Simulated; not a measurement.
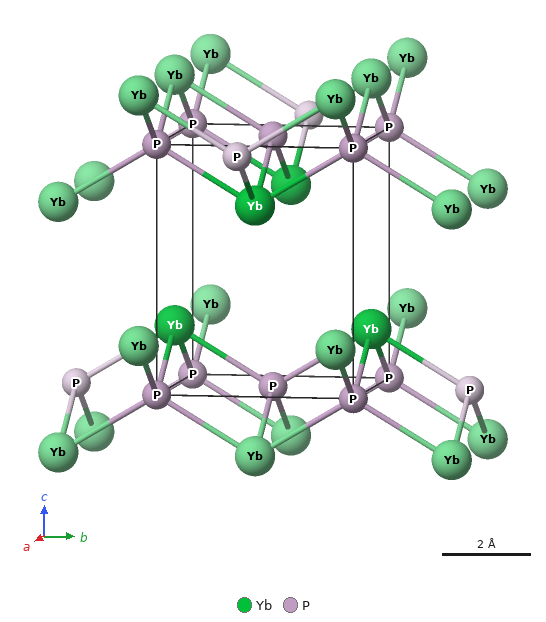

The input geometry (ball-and-stick view of the cell of the calculation, seen slightly off an axis; neighbours outside the cell are drawn fainter). An atom can appear more than once, as a periodic image.

# Run report: YbP, single-point calculation

- system: YbP (P4/nmm, 4 atoms in the cell)
- method: DFT PBE+U, scalar-relativistic, plane waves, PAW, Ueff = 6 eV on Yb f, spin-polarised

The structure was built on a prototype by a generator; it need not be a known phase. Figures and captions count atoms from 1; the log counts them from 0 in places.

Log:
```
Yb: projections on atomic orbitals take those of the free atom [Kr 4d10] 4f14 5s2 5p6 5d0 6s2, of charge +0.00 (hamiltonian.pseudopotentials.projection_atoms); the dataset's partial waves leave at most 1.5e-4 of an orbital's norm unspanned inside its sphere
P: projections on atomic orbitals take those of the free atom [Ne] 3s2 3p3, of charge +0.00 (hamiltonian.pseudopotentials.projection_atoms); the dataset's partial waves leave at most 1.0e-7 of an orbital's norm unspanned inside its sphere
Engine: dft, aarch64-unknown-linux-gnu
Pseudopotentials: kind: paw
Pseudopotential: Yb, paw, valence charge 24, recommended cutoff 420 eV (normal), Yb.paw
Pseudopotential: P, paw, valence charge 5, recommended cutoff 420 eV (normal), P.paw
Functional definition: PBE
  parameter kappa = 0.804
  parameter beta = 0.06672455060314922
  exchange = pbe_x(kappa = kappa, mu = beta*pi^2/3)
  correlation = pbe_c(beta = beta)
Crystal: 4 atoms, lattice volume = 119.910 Å³
Basis set: ecut = 420 eV, 2347 PW (Γ), exchange–correlation on 64×64×80 points (8 copies of the dense FFT grid, shifted against one another)
Bands: 36, of which v1, the nominal top of the filled ones, is band 29 counted from 1 (28 counted from 0)
Symmetry: 16 space group operations
Space group: P4/nmm (ITA 129), of the structure as read, at distance tolerance 4.9e-5 Å
Magnetic group: BNS 129.411 (UNI 1071), of the structure as read, at distance tolerance 4.9e-5 Å
k-points: 18 of 64
Non-local potential: Yb, projectors of the file, l = 0: 3, l = 1: 2, l = 2: 2, l = 3: 3
Non-local potential: P, projectors of the file, l = 0: 2, l = 1: 2, l = 2: 2
PAW form: soft (Blöchl's): semilocal exchange-correlation on the pseudo side does not see the compensation charge
PAW one-centre angular grid: Yb, 590 points (default); XC on 64 Gauss nodes
PAW one-centre angular grid: P, 110 points (default); XC on 64 Gauss nodes
Initial density: read from a saved state, or passed on in memory by an earlier SCF of this step, an earlier step, the calling program or the single point that the run made first
Stability of the state it starts from, as read at its close in the collinear treatment: not read negative (Ritz values of 1 − χ₀K, real part plus size of imaginary part, from 0.94 to 1.0, by its mixing steps under the symmetry group of the SCF that read it); nothing settles its magnetic order
Starting moments: Σ|m| = 2 μB on 2 of 4 sites; this step starts from the density that it was given
Initial wavefunctions: pseudopotential atomic-orbital guess
Functional: x = pbe(κ = 0.804, μ = 0.2195149727645171), c = pbe(β = 0.06672455060314922)
iter 1 solved again at ethr=6.26e-6 eV; its pass at ethr=3.10e-3 eV (dr2=3.63e-3 eV) is discarded
SCF iter   1: F=—  HF=-29101.830632 eV  |F-HF|=—  |Δ(HF+E_count)|=         —  Δρ=3.46e-3 (↑3.46e-3 ↓2.77e-3)  dr2=2.80e-3  dr2_m=9.73e-3  M=-0.094 μB ∫|m|=0.142 μB  β_m=0.30  ethr=6.26e-6  ⟨swp⟩=2.9  Hψ=9034  notcnv=0
preconditioner: auto → Resta (q_TF=auto, 2.417 Å⁻¹)  ε∞=7.5  [insulator: Δε(μ)=0.140 eV  Ē_g=9.776 eV  σ=0.050 eV  W_gap=0.71  n_scr=28 (ndim 8)  ℏωp=24.9 eV  f_vac=0.186  D(μ)=3.73/eV (n_scr^D=28)  ε∞_Penn≈7.5]
spin=Collinear: Resta preconditioning applied to the charge; magnetization (m = ρ↑ − ρ↓) channel mixes plain (no charge-response kernel on spin).
SCF iter   2: F=—  HF=-29101.834872 eV  |F-HF|=—  |Δ(HF+E_count)|=   4.24e-3  Δρ=2.22e-3 (↑2.10e-3 ↓2.22e-3)  dr2=7.05e-4  dr2_m=4.95e-3  M=-0.094 μB ∫|m|=0.131 μB  β_m=0.53  ethr=4.84e-6  ⟨swp⟩=2.7  Hψ=2490  notcnv=0
SCF iter   3: F=—  HF=-29101.842119 eV  |F-HF|=—  |Δ(HF+E_count)|=   7.25e-3  Δρ=1.92e-3 (↑1.92e-3 ↓1.32e-3)  dr2=7.78e-3  dr2_m=7.18e-4  M=-0.090 μB ∫|m|=0.109 μB  β_m=0.42  ethr=1.22e-6  ⟨swp⟩=3.0  Hψ=3063  notcnv=0
SCF iter   4: F=—  HF=-29101.840076 eV  |F-HF|=—  |Δ(HF+E_count)|=   2.04e-3  Δρ=3.11e-4 (↑2.72e-4 ↓3.11e-4)  dr2=5.03e-5  dr2_m=8.71e-5  M=-0.070 μB ∫|m|=0.082 μB  β_m=0.71  ethr=1.22e-6  ⟨swp⟩=3.0  Hψ=3043  notcnv=0
SCF iter   5: F=—  HF=-29101.840351 eV  |F-HF|=—  |Δ(HF+E_count)|=   2.75e-4  Δρ=1.44e-4 (↑1.44e-4 ↓1.34e-4)  dr2=1.64e-5  dr2_m=1.85e-5  M=-0.046 μB ∫|m|=0.052 μB  β_m=0.86  ethr=8.67e-8  ⟨swp⟩=2.3  Hψ=2575  notcnv=0
SCF iter   6: F=—  HF=-29101.840437 eV  |F-HF|=—  |Δ(HF+E_count)|=   8.53e-5  Δρ=6.18e-5 (↑5.83e-5 ↓6.18e-5)  dr2=1.22e-6  dr2_m=3.70e-6  M=-0.025 μB ∫|m|=0.027 μB  β_m=0.89  ethr=2.82e-8  ⟨swp⟩=2.9  Hψ=2481  notcnv=0
SCF iter   7: F=—  HF=-29101.840451 eV  |F-HF|=—  |Δ(HF+E_count)|=   1.44e-5  Δρ=4.11e-5 (↑4.11e-5 ↓3.42e-5)  dr2=6.16e-7  dr2_m=1.40e-6  M=-0.016 μB ∫|m|=0.017 μB  β_m=0.94  ethr=2.11e-9  ⟨swp⟩=3.1  Hψ=3175  notcnv=0
SCF iter   8: F=—  HF=-29101.840458 eV  |F-HF|=—  |Δ(HF+E_count)|=   7.16e-6  Δρ=1.53e-5 (↑1.53e-5 ↓1.47e-5)  dr2=9.50e-8  dr2_m=2.35e-7  M=-0.007 μB ∫|m|=0.007 μB  β_m=0.97  ethr=1.72e-10  ⟨swp⟩=8.9  Hψ=8580  notcnv=0
SCF iter   9: F=—  HF=-29101.840459 eV  |F-HF|=—  |Δ(HF+E_count)|=   1.03e-6  Δρ=9.86e-6 (↑9.03e-6 ↓9.86e-6)  dr2=1.08e-7  dr2_m=7.84e-8  M=-0.004 μB ∫|m|=0.004 μB  β_m=0.99  ethr=1.64e-10  ⟨swp⟩=6.6  Hψ=6517  notcnv=0
iter 10 did not close the SCF: its close was put off for a magnetic moment that had not settled (scf_convergence_deferred on its scf_iter line)
SCF iter  10: F=-29101.840460 eV  HF=-29101.840460 eV  |F-HF|=8.55e-9  |Δ(HF+E_count)|=   4.88e-7  Δρ=1.85e-6 (↑1.77e-6 ↓1.85e-6)  dr2=1.53e-8  dr2_m=2.27e-10  M=-0.000 μB ∫|m|=0.000 μB  β_m=0.99  ethr=1.64e-10  ⟨swp⟩=4.7  Hψ=6810  notcnv=0
iter 11 did not close the SCF: its close was put off for a magnetic moment that had not settled (scf_convergence_deferred on its scf_iter line)
SCF iter  11: F=-29101.840460 eV  HF=-29101.840460 eV  |F-HF|=3.01e-9  |Δ(HF+E_count)|=   6.47e-9  Δρ=9.00e-7 (↑9.00e-7 ↓8.36e-7)  dr2=1.53e-9  dr2_m=6.45e-10  M=-0.000 μB ∫|m|=0.000 μB  β_m=1.00  ethr=2.64e-11  ⟨swp⟩=3.0  Hψ=4771  notcnv=0
SCF iter  12: F=-29101.840460 eV  HF=-29101.840460 eV  |F-HF|=2.07e-10  |Δ(HF+E_count)|=   6.50e-9  Δρ=2.41e-7 (↑2.41e-7 ↓2.38e-7)  dr2=7.49e-11  dr2_m=5.23e-11  M=-0.000 μB ∫|m|=0.000 μB  ethr=2.65e-12  ⟨swp⟩=2.2  Hψ=4795  notcnv=0
WARN: the starting moments were not kept: the SCF closed with an absolute magnetisation of 9.9e-5 μB, where they sum to 2 μB in size (2 sites). That is at most 0.1 of that sum. Measured as dr2_m measures the in/out step, that magnetisation stands 7.2e-10 eV from none, at or under the dr2_threshold of 1.0e-7 eV: it is no larger than a step whose dr2_m would equal this threshold. The system may hold no moment; this SCF shows only that its start led to no more than that. This SCF took its magnetisation from a saved state (the deck's checkpoint.read, a session's seed or a resume), or from the single point or search that the run made first, and not from the starting moments. Where the run's atoms have moved since that state, how it is taken is a key of its own (checkpoint.density_extrapolation: follow_atoms, where typed, takes the whole of its magnetisation to them with its atoms, but for some exceptions; the density_extrapolation keyword of a session's seed is the same key). To be rid of a resumed run's state, run its deck in a fresh run directory. To be rid of the state of a single point that the run made first, give starting moments in the input or, where a deck that gives them still makes one, type scf.lower_state_search: off. To try another start, run it without that state.
SCF 1 converged in 12 iterations: F = -29101.840460 eV  dr2 = 7.49e-11
  greatest PAW one-centre occupation: 0.996 electrons in one spin orbital (limit 2), on the Yb atom at site 1 (counted from 0), in its partial waves of l = 0
```

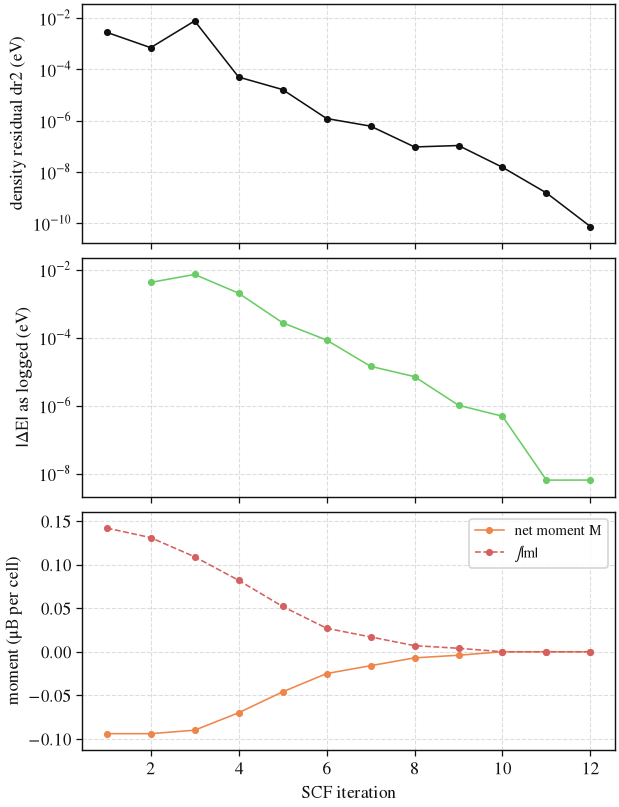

Convergence of the self-consistent field: density residual dr2, size of the energy change and magnetic moment against the SCF iteration. The residual comes down, with one marked jump up, by a factor of about 10, at step 3. The net moment stays at 0.0 μB per cell, and ∫|m| falls to zero.

```
SCF converged after 12 iterations
Magnetization: -0.0001 μB (29.0000 up, 29.0000 down)
Absolute magnetization: 0.0001 μB (∫|ρ↑−ρ↓|, with the PAW one-centre terms)
Spin contamination: 0.0000 ħ² per cell (⟨S²⟩ above its minimum at these occupations)
Per-site moments (μB) at R_I (Å): [(-7.775286250800147e-6, 1.0965569999933475), (-7.775286250791209e-6, 1.0965569999933475), (-2.6421602418057485e-5, 1.0965569999933475), (-2.6421602417887787e-5, 1.0965569999933475)]
Free energy (F): -29101.840460 eV
Harris-Foulkes:  -29101.840460 eV  (|F-HF|=2.07e-10)
Internal energy: -29101.834662 eV  (E = F + TS)
E sigma→0 (E₀):  -29101.837561 eV
Entropy (-TS):   -0.005798 eV (-1.450 meV/atom)
Fermi energy:    8.038001 eV
--- Per-component energies (eV) ---
  E_band       = -127.657776
  E_kinetic    = 853.813730
  E_local      = -14429.244503  (includes V_loc(G=0)·N_el)
  E_nonlocal   = 1182.732535
  E_hartree    = 6336.465735
  E_xc         = -450.096008
  E_vxc        = -528.941851  (∫ρ·V_xc dr)
  E_hubbard    = 0.616040  (on-site DFT+U / exact-exchange correction)
  E_vhub       = -82.143527  (the Hubbard potential's part of the band-sum identity)
  E_paw        = -15855.760831  (= ΣΔE_a)
  E_vpaw       = 203.194352  (= ΣTr[D̂ρ^β])
  E_aug_tail   = 0.000012  (compensation charges beyond the density's cutoff)
  E_ewald      = -6740.361372
  E_smearing   = -0.005798  (= −TS)
  E_closure    = -0.000000  (closes the sum)
  Σ components = -29101.840460   (vs F -29101.840460, Δ=0.00e0)
--- Forces (eV/Å), atoms counted from 1 ---
  atom   1  Yb     0.00000000     0.00000000     0.89394404
  atom   2  Yb     0.00000000     0.00000000    -0.89394404
  atom   3  P      0.00000000     0.00000000    -0.00000000
  atom   4  P      0.00000000     0.00000000     0.00000000
  max |Σ_I F_I| component: 8.33e-17 eV/Å
--- Stress (GPa, compression-positive) ---
        5.414354       0.000000       0.000000
        0.000000       5.414354       0.000000
        0.000000       0.000000       0.744064
  P = ⅓ Tr σ = 3.8576 GPa (38.576 kbar)
--- Band table (eV; the first three rows and the last of 36) ---
  k-point 0 ↑: bands = ["-42.3537", "-42.3507", "-15.0670", "-14.9611", "-14.9178", "-14.9178", "-14.8665", "-14.8665", "-2.8051", "-0.6428", "4.5648", "4.8364", "4.8364", "5.9318", "5.9817", "5.9817", "6.0092", "6.0457", "6.1054", "6.1054", "6.1100", "6.1183", "6.1183", "6.1220", "6.1468", "6.1468", "6.2041", "6.5799", "7.3933", "8.8389", "8.8389", "10.6169", "10.7101", "11.8634", "11.8927", "11.8927"]
  k-point 1 ↑: bands = ["-42.3534", "-42.3510", "-15.0582", "-14.9716", "-14.9129", "-14.9129", "-14.8713", "-14.8713", "-2.7656", "-0.6333", "4.1634", "4.8307", "4.8307", "5.9103", "5.9898", "5.9898", "6.0169", "6.0644", "6.0946", "6.0946", "6.1003", "6.1053", "6.1138", "6.1138", "6.1520", "6.1520", "6.2163", "6.4434", "8.1214", "8.7388", "8.7388", "10.8227", "11.1060", "11.5282", "12.2084", "12.2084"]
  k-point 2 ↑: bands = ["-42.3530", "-42.3515", "-15.0464", "-14.9850", "-14.9065", "-14.9065", "-14.8777", "-14.8777", "-2.7250", "-0.6237", "3.8499", "4.8250", "4.8250", "5.8817", "5.9990", "5.9990", "6.0268", "6.0781", "6.0876", "6.0876", "6.0884", "6.0899", "6.1051", "6.1051", "6.1566", "6.1566", "6.2636", "6.2918", "8.6490", "8.6490", "9.0521", "10.6633", "10.9593", "11.9938", "12.5670", "12.5670"]
  k-point 17 ↓: bands = ["-42.3517", "-42.3517", "-15.0023", "-15.0023", "-14.9666", "-14.9666", "-14.9014", "-14.9014", "-1.3049", "-1.3049", "3.8330", "3.8330", "5.7954", "5.7954", "6.0426", "6.0426", "6.0427", "6.0427", "6.0844", "6.0844", "6.0938", "6.0938", "6.1357", "6.1357", "6.1370", "6.1370", "6.9119", "6.9119", "8.8686", "8.8686", "9.0590", "9.0590", "9.9689", "9.9689", "12.2055", "12.2055"]
Occupation matrices written to [file]
--- Löwdin populations: 4 sites ---
  site symbol       q [e]    m [muB]
     0     Yb     23.9951    -0.0000
     1     Yb     23.9951    -0.0000
     2      P      4.9523    -0.0000
     3      P      4.9523    -0.0000
  spilling = 0.001813 (of n_electrons = 58.000000)
--- Occupation matrices: 2 shells (run DFT+U table (all-electron-ortho-atomic); ε = 6.10e-5) ---
  Yb0 f_4F: site group C4v (4mm)
  Yb0 f_4F up     Tr n = 6.9480  λ = 0.978 0.991 0.991 0.995 0.997 0.997 0.998  [z(x2-y2) 1.00 B1(1.00) | 2× x(x2-3y2) 0.50 E(1.00) | z3 1.00 A1(1.00) | 2× xz2 0.50 E(1.00) | xyz 1.00 B2(1.00)]
  Yb0 f_4F dn     Tr n = 6.9480  λ = 0.978 0.991 0.991 0.995 0.997 0.997 0.998  [z(x2-y2) 1.00 B1(1.00) | 2× x(x2-3y2) 0.50 E(1.00) | z3 1.00 A1(1.00) | 2× xz2 0.50 E(1.00) | xyz 1.00 B2(1.00)]
  Yb1 f_4F: site group C4v (4mm)
  Yb1 f_4F up     Tr n = 6.9480  λ = 0.978 0.991 0.991 0.995 0.997 0.997 0.998  [z(x2-y2) 1.00 B1(1.00) | 2× x(x2-3y2) 0.50 E(1.00) | z3 1.00 A1(1.00) | 2× xz2 0.50 E(1.00) | xyz 1.00 B2(1.00)]
  Yb1 f_4F dn     Tr n = 6.9480  λ = 0.978 0.991 0.991 0.995 0.997 0.997 0.998  [z(x2-y2) 1.00 B1(1.00) | 2× x(x2-3y2) 0.50 E(1.00) | z3 1.00 A1(1.00) | 2× xz2 0.50 E(1.00) | xyz 1.00 B2(1.00)]
  Tr n, λ and their labels are of the run-group-symmetrised matrices; stabiliser: 32 of 32 elements of G0×{1,Θ} (closed), max defect 3.2e-6 at τ = 1.3e-5
```

File populations.tsv:
```
# site	symbol	l	j	q_up	q_dn
# orbitals = lowdin
# n_electrons = 58.000000
# spilling = 0.001813
# projection_atom_Yb: [Kr 4d10] 4f14 5s2 5p6 5d0 6s2
# projection_atom_P: [Ne] 3s2 3p3
0	Yb	0_5S	-	0.985510	0.985510
0	Yb	0_6S	-	0.225348	0.225348
0	Yb	1_5P	-	2.982733	2.982733
0	Yb	2_5D	-	0.846613	0.846619
0	Yb	3_4F	-	6.957362	6.957364
1	Yb	0_5S	-	0.985510	0.985510
1	Yb	0_6S	-	0.225348	0.225348
1	Yb	1_5P	-	2.982733	2.982733
1	Yb	2_5D	-	0.846613	0.846619
1	Yb	3_4F	-	6.957362	6.957364
2	P	0_3S	-	0.712178	0.712179
2	P	1_3P	-	1.763946	1.763980
3	P	0_3S	-	0.712178	0.712179
3	P	1_3P	-	1.763946	1.763980
```

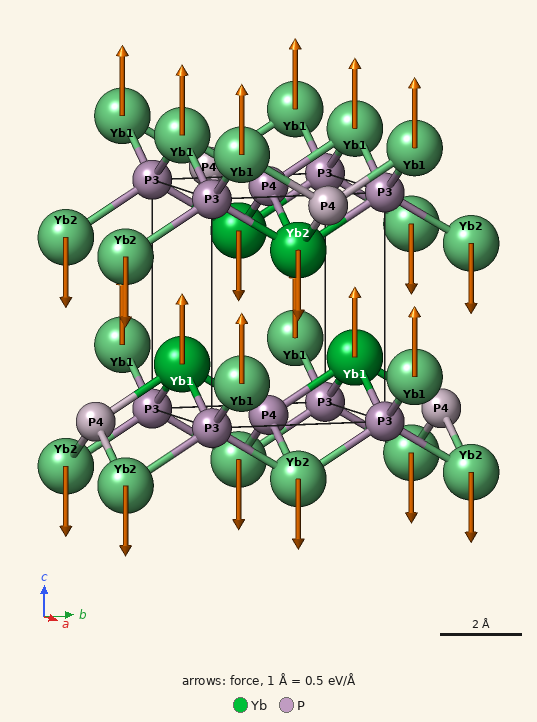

Forces on the atoms as orange arrows (ball-and-stick view of the cell of the calculation, seen slightly off an axis; neighbours outside the cell are drawn fainter; atoms are numbered from 1 in the order of the input). The largest act on Yb1, Yb2 (0.89 eV/Å). The geometry is not a stationary point of this energy.

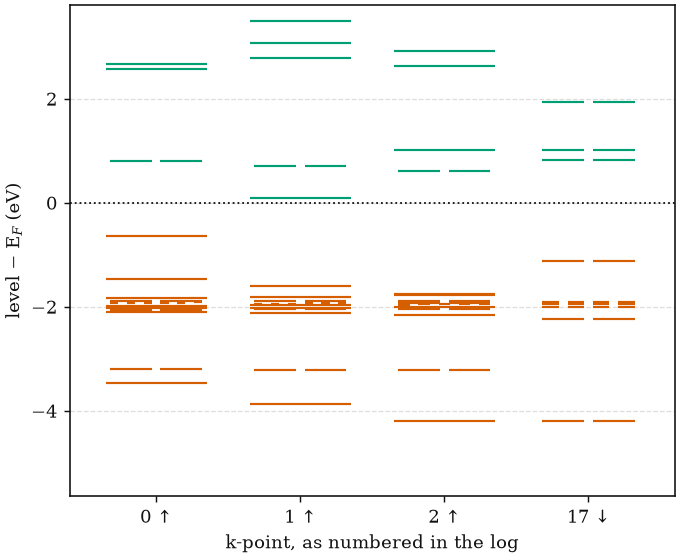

Kohn–Sham levels near the Fermi level (dotted) at the few k-points that the log prints; levels within 0.02 eV of each other stand side by side. The system is metallic on the full mesh.

This output came from the following input.

The input:
```yaml
crystal:
  lattice:
    - [4.5654632019, 0.0, 0.0]
    - [0.0, 4.5654632019, 0.0]
    - [0.0, 0.0, 5.7528636578]
  atoms:
    - { symbol: Yb, position: [0.5, 0.0, 0.2368], spin: 1.0 }
    - { symbol: Yb, position: [0.0, 0.5, 0.7632], spin: 1.0 }
    - { symbol: P, position: [0.0, 0.0, 0.0] }
    - { symbol: P, position: [0.5, 0.5, 0.0] }
basis:
  ecutwfc: 420
  ecutrho_ratio: 4
kpoints:
  mp_grid: { grid: [4, 4, 4] }
hamiltonian:
  xc: pbe
  hubbard: { sites: [{ species: Yb, l: f, u_eff: 6.0 }] }
scf:
  occupations: { method: gaussian, width: 0.05 }
  lower_state_search: "off"
output:
  forces: true
  stress: true
  eigenvalues: true
  populations: true
  hubbard: { sites: [{ species: Yb, l: f }] }
magnetization:
  spin_polarized: true
checkpoint:
  read: start.run
  write: ck
  compress: false
  write_wavefunctions: false
  write_every: 100000
```

Launch command:
```bash
dft run input.yaml --threads 2 --pin off --max-ram 2662MiB --backend cpu --events-out ev --progress --plain --runs-dir out
```

Summary:

| quantity | value |
| --- | --- |
| outcome | converged |
| space group (tolerance 0.01 Å) | P4/nmm (129) |
| electrons treated | 58 |
| free energy | −29101.8405 eV |
| Fermi energy | 8.038 eV |
| gap on the k-point mesh | none (metallic) |
| net moment of the cell | 0.00 μB |
| integrated absolute moment | 0.00 μB |
| pressure | 3.86 GPa |
| largest force (length of the vector) | 0.894 eV/Å |
| hardware | 2 threads of Arm Neoverse V2, 24 GiB of memory available, shared host |
| wall time | 9.3 s (CPU time 18 s) |
| peak memory | 0.5 GiB |

The program warns: some starting moments were not kept. DFT+U on an f shell has many self-consistent states, and spin–orbit coupling is left out here.
